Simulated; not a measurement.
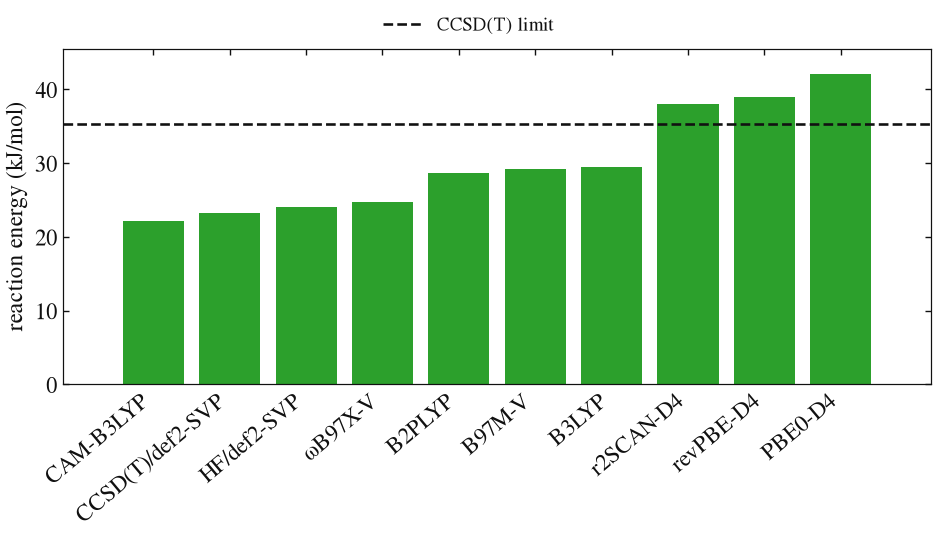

Electronic reaction energy of CH₄GeS (C[S][GeH]) [singlet] + CH₄O (CO) → CH₄GeO (C[O][GeH]) [singlet] + CH₄S (CS) (SMILES in brackets) at several levels (functionals in def2-TZVPP unless a basis is named), isolated molecules at PBE0-D4 triple-zeta geometries, minima by their frequencies, no zero-point or thermal terms. The line is frozen-core CCSD(T) at the basis limit (MP2 extrapolated from triple and quadruple zeta, plus CCSD(T) less MP2 in a smaller set). B2PLYP holds a correlation term that converges slowly with the basis, so part of the distance to the limit is basis error. No dispersion term is added to CAM-B3LYP, B2PLYP and B3LYP. The distance of CCSD(T)/def2-SVP and HF/def2-SVP to the limit includes basis error. The limit lies 5.9 kJ/mol from CCSD(T)/def2-TZVPP, so the line itself is uncertain by a part of that.

Question: What range do the values span, the line included?

Answer: From 22.2 kJ/mol (CAM-B3LYP) to 42.1 kJ/mol (PBE0-D4).

Question: Which level comes closest to the line (CCSD(T) limit), and which misses most?

Answer: Closest r2SCAN-D4 (38.0 kJ/mol), against 35.3 kJ/mol; farthest CAM-B3LYP (22.2 kJ/mol).

Caveats: no scalar relativity up to krypton; outer-core shells are correlated without core-valence functions, which makes the correlated values less sure.
